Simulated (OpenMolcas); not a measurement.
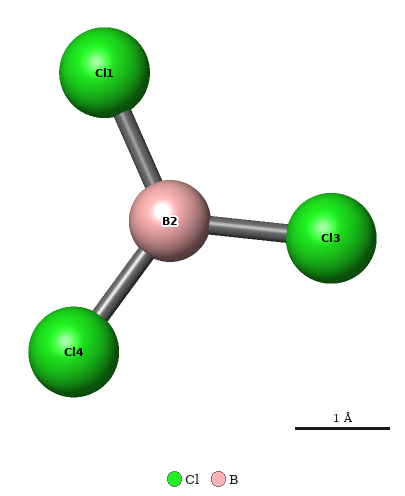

Fig. 1: The structure as given in the input (ball-and-stick view, seen on its broad side; atoms are numbered from 1 in the order of the input).

**Excited-state calculation, with input and output: BCl3 (part 1 of 2)**

System: BCl3, SMILES ClB(Cl)Cl.
Method: CASSCF/ANO-S-VTZP (OpenMolcas 26.06).

The geometry comes from this level: PBE0-D4/def2-TZVP.

Input file
```
* BCl3 CASSCF
>>> EXPORT MOLCAS_PRINT=2

&GATEWAY
  XBAS
  Cl.ANO-S-VTZP
  B.ANO-S-VTZP
  End of Basis
  ZMAT
  Cl1
  B2 1 1.737073
  Cl3 2 1.737081 1 119.99953
  Cl4 2 1.737051 1 119.99901 3 179.99938
  End of ZMAT
  RICD

&SEWARD

&RASSCF
  FileOrb
  $CurrDir/step2.RasOrb
  Spin
  1
  Nactel
  6 0 0
  Inactive
  25
  Ras2
  6
  CIRoot
  3 3 1
  OrbListing
  Nothing

&RASSI
  NrOfJobIphs
  1 all
```

Run on 1 thread of Arm Neoverse N1, 16 GiB of memory available, shared host.

Command:
```bash
export MOLCAS_MEM=1860
pymolcas step8.input > step8.log
```

The program's output
```
--- Start Module: gateway ---

                                              &GATEWAY

                       available to each process: 1.9 GB of memory, 1 thread

++    Symmetry information:
      ---------------------

                    Character Table for C1

                             E
                    a        1  x, y, xy, Rz, z, xz, Ry, yz, Rx, I
--

++    Basis set information:
      ----------------------

      Basis set label: CL.ANO-S...5S4P2D.

      Electronic valence basis set:
      ------------------
      Associated Effective Charge  17.000000 au
      Associated Actual Charge     17.000000 au
      Nuclear Model: Point charge

      Shell  nPrim  nBasis  Cartesian Spherical Contaminant
         s      13       5        X
         p      10       4        X
         d       4       2                 X

      Basis set label: B.ANO-S...4S3P2D.

      Electronic valence basis set:
      ------------------
      Associated Effective Charge   5.000000 au
      Associated Actual Charge      5.000000 au
      Nuclear Model: Point charge

      Shell  nPrim  nBasis  Cartesian Spherical Contaminant
         s      10       4        X
         p       6       3        X
         d       3       2                 X

      Basis set label: CL.ANO-S...5S4P2D.

      Electronic valence basis set:
      ------------------
      Associated Effective Charge  17.000000 au
      Associated Actual Charge     17.000000 au
      Nuclear Model: Point charge

      Shell  nPrim  nBasis  Cartesian Spherical Contaminant
         s      13       5        X
         p      10       4        X
         d       4       2                 X
--

++    Molecular structure info:
      -------------------------

                    ************************************************
                    **** Cartesian Coordinates / bohr, angstrom ****
                    ************************************************

     Center  Label                x              y              z                     x              y              z
        1      CL1              0.000000       0.000000       0.000000              0.000000       0.000000       0.000000
        2      B2               0.000000       0.000000       3.282592              0.000000       0.000000       1.737073
        3      CL3              2.842835       0.000000       4.923873              1.504363       0.000000       2.605601
        4      CL4             -2.842801       0.000031       4.923818             -1.504345       0.000016       2.605573

                    ***************************************
                    *    InterNuclear Distances / bohr    *
                    ***************************************

               1 CL1           2 B2            3 CL3           4 CL4
    1 CL1      0.000000
    2 B2       3.282592        0.000000
    3 CL3      5.685616        3.282607        0.000000
    4 CL4      5.685552        3.282551        5.685635        0.000000

                    *******************************************
                    *    InterNuclear Distances / angstrom    *
                    *******************************************

               1 CL1           2 B2            3 CL3           4 CL4
    1 CL1      0.000000
    2 B2       1.737073        0.000000
    3 CL3      3.008698        1.737081        0.000000
    4 CL4      3.008665        1.737051        3.008709        0.000000
--

            Nuclear Potential Energy            230.17318636 au

--- Stop Module: gateway /rc=_RC_ALL_IS_WELL_ ---

--- Start Module: seward ---

                                              &SEWARD

                       available to each process: 1.9 GB of memory, 1 thread

               SEWARD will generate:
                  Multipole Moment integrals up to order  2
                  Kinetic Energy integrals
                  Nuclear Attraction integrals (point charge)
                  One-Electron Hamiltonian integrals
                  Velocity integrals
                  Orbital angular momentum around (  0.0000   0.0000   3.2826 )
                  Velocity quadrupole around (  0.0000   0.0000   3.2826 )
                  RI decomposed two-electron repulsion integrals stored Cholesky style
                   - acCD auxiliary basis
                   - CD Threshold:   1.00E-04

                   Integrals are discarded if absolute value <: 1.00E-14
                   Integral cutoff threshold is set to       <: 1.00E-16

            Nuclear Potential Energy            230.17318636 au

      Basis set specifications :
      Symmetry species         a
      Basis functions          104

--- Stop Module: seward /rc=_RC_ALL_IS_WELL_ ---
--- Module seward spent 2 seconds ---

--- Start Module: rasscf ---

                                              &RASSCF

                       available to each process: 1.9 GB of memory, 1 thread

      Header of the ONEINT file:
      --------------------------

      OrdInt status: non-squared

      Cartesian coordinates in angstrom:
      -----------------------------------------------------
      No.  Label        X            Y            Z
      -----------------------------------------------------
       1   CL1        0.00000000   0.00000000   0.00000000
       2   B2         0.00000000   0.00000000   1.73707300
       3   CL3        1.50436340   0.00000000   2.60560116
       4   CL4       -1.50434530   0.00001628   2.60557251
      -----------------------------------------------------
      Nuclear repulsion energy =  230.17318636

++    Wave function specifications:
      -----------------------------

      Number of closed shell electrons          50
      Number of electrons in active shells       6
      Max number of holes in RAS1 space          0
      Max nr of electrons in RAS3 space          0
      Number of inactive orbitals               25
      Number of active orbitals                  6
      Number of secondary orbitals              73
      Spin quantum number                      0.0
      State symmetry                             1
--

++    Orbital specifications:
      -----------------------

      Symmetry species                           1
                                                 a
      Frozen orbitals                            0
      Inactive orbitals                         25
      Active orbitals                            6
      RAS1 orbitals                              0
      RAS2 orbitals                              6
      RAS3 orbitals                              0
      Secondary orbitals                        73
      Deleted orbitals                           0
      Number of basis functions                104
--

++    CI expansion specifications:
      ----------------------------

      Number of CSFs                           175
      Number of spin combinations              210
      Number of determinants                   400
      Number of root(s) required                 3
      Root chosen for geometry opt.              3
      CI roots used                              1     2     3
      weights                                0.333 0.333 0.333
      highest root included in the CI            3
      max. size of the explicit Hamiltonian    175
--

++    Optimization specifications:
      ----------------------------

      RASSCF algorithm: LK RI/DF
      Maximum number of macro iterations       200
      Maximum number of SX iterations          100
      Threshold for RASSCF energy            1.000E-08
      Threshold for max MO rotation          1.000E-01
      Threshold for max BLB element          1.000E-04
      Level shift parameter                  5.000E-01
      Make Quasi-Newton update
--

      The MO-coefficients are taken from the file:
      step2.RasOrb
      Title: RASSCF average (pseudo-natural) orbitals

      Total molecular charge    0.00

      ************************************************************************************************************************
      *                                            Wave function control section                                             *
      ************************************************************************************************************************

                                         RASSCF iterations: Energy and convergence statistics
                                         ----------------------------------------------------

          iter iter root      energy       change     param      element    value   shift minimum  type update hh:mm:ss
 Nr of preliminary CI iterations:   1
      Total energies have been shifted. Add                -1000.00 au
        1   1    4    0  -403.20019101    0.00E+00  -7.97E-06   26  32 1 -3.24E-06   0.37   0.00    SX    NO    0:00:01
        2   1    3    0  -403.20019101   -1.56E-10  -5.51E-06   26  32 1 -1.65E-06   0.37   0.00    SX    NO    0:00:00
        3   1    3    0  -403.20019101   -3.71E-11  -3.80E-06   26  32 1 -8.53E-07   0.37   0.00    SX    NO    0:00:00
        4   1    3    0  -403.20019101   -2.32E-11  -2.63E-06   25  30 1  5.27E-07   0.37   0.00    SX    NO    0:00:00
      Convergence after  4 iterations
        5   1    3    0  -403.20019101   -4.77E-12  -2.63E-06   29  33 1  3.72E-07   0.37   0.00    SX    NO    0:00:00

      ************************************************************************************************************************
                                                      Wave function printout:
                       occupation of active orbitals, and spin coupling of open shells (u,d: Spin up or down)
      ************************************************************************************************************************

      Note: transformation to natural orbitals
      has been made, which may change the order of the CSFs.

      printout of CI-coefficients larger than  0.05 for root  1
      energy=   -1403.379755
      conf/sym  111111     Coeff  Weight
             1  222000  -0.96111 0.92373
             5  2u2d00  -0.21386 0.04574
            10  u2200d  -0.09200 0.00846
            46  022002   0.07099 0.00504
            52  u2u0dd   0.06790 0.00461

      printout of CI-coefficients larger than  0.05 for root  2
      energy=   -1403.128462
      conf/sym  111111     Coeff  Weight
             2  22ud00  -0.99110 0.98228
            26  u2du0d   0.06054 0.00367
            68  u20udd   0.05347 0.00286
            94  02ud02   0.07538 0.00568

      printout of CI-coefficients larger than  0.05 for root  3
      energy=   -1403.092356
      conf/sym  111111     Coeff  Weight
             1  222000  -0.20294 0.04118
             3  22u0d0  -0.07384 0.00545
             5  2u2d00   0.95812 0.91799
            10  u2200d  -0.12303 0.01514
            38  ud2u0d  -0.05866 0.00344
           118  0u2d02  -0.06507 0.00423
           156  uuuddd   0.05362 0.00288

      Natural orbitals and occupation numbers for root  1
      sym 1:   1.973373   1.988513   1.986225   0.011698   0.015203   0.024988

      Natural orbitals and occupation numbers for root  2
      sym 1:   1.978660   1.998348   0.996717   1.001058   0.007180   0.018037

      Natural orbitals and occupation numbers for root  3
      sym 1:   1.962447   1.284036   1.982734   0.716235   0.018815   0.035733

      ************************************************************************************************************************
      *                                                    Final results                                                     *
      ************************************************************************************************************************

++    Final optimization conditions:
      ------------------------------

      Average CI energy                           -1403.20019101
      RASSCF energy for state  3                  -1403.09235559
      Super-CI energy                                -0.00000000
      RASSCF energy change                           -0.00000000
      Max change in MO coefficients              -2.511E-06
      Max non-diagonal density matrix element    -2.632E-06
      Maximum BLB matrix element                  3.716E-07
      (orbital pair  29,  33 in symmetry   1)
      Norm of electronic gradient            8.707E-02
--

      Final state energy(ies):
      ------------------------

::    RASSCF root number  1 Total energy:  -1403.37975525
::    RASSCF root number  2 Total energy:  -1403.12846219
::    RASSCF root number  3 Total energy:  -1403.09235559
      Von Neumann Entropy (Root   1) =  0.21314

      Mulliken population analysis for root number:  1
      -----------------------------------------------

++    Molecular charges:
      ------------------

      Mulliken charges per centre
      ---------------------------

                CL1     B2      CL3     CL4
      Total   16.9731  4.9801 17.0234 17.0234

      N-E      0.0269  0.0199 -0.0234 -0.0234

      Total electronic charge=   56.000000

      Total            charge=   -0.000000
--

      Expectation values of various properties for root number:  1
      -----------------------------------------------------------

++    Molecular properties:
      ---------------------

      Charge (e):
                      =   -0.0000
      Dipole Moment (debye):
      Origin of the operator (angstrom)=    0.0000    0.0000    1.7371
                   X= -1.2847E-04               Y= -2.6338E-05               Z= -4.5304E-01           Total=  4.5304E-01
      Quadrupole Moment (debye*angstrom):
      Origin of the operator (angstrom)=    0.0000    0.0000    1.7371
                  XX= -4.5918E+01              XY=  1.8684E-05              XZ= -1.1457E-04              YY= -4.2464E+01
                  YZ= -1.7092E-05              ZZ= -4.2418E+01
      In traceless form (debye*angstrom)
                  XX= -3.4766E+00              XY=  2.8025E-05              XZ= -1.7185E-04              YY=  1.7034E+00
                  YZ= -2.5638E-05              ZZ=  1.7732E+00
--
```

The OpenMolcas run behind this (4 atoms in its input) took 12 s on one thread of Arm Neoverse N1. The machine was shared with other jobs.
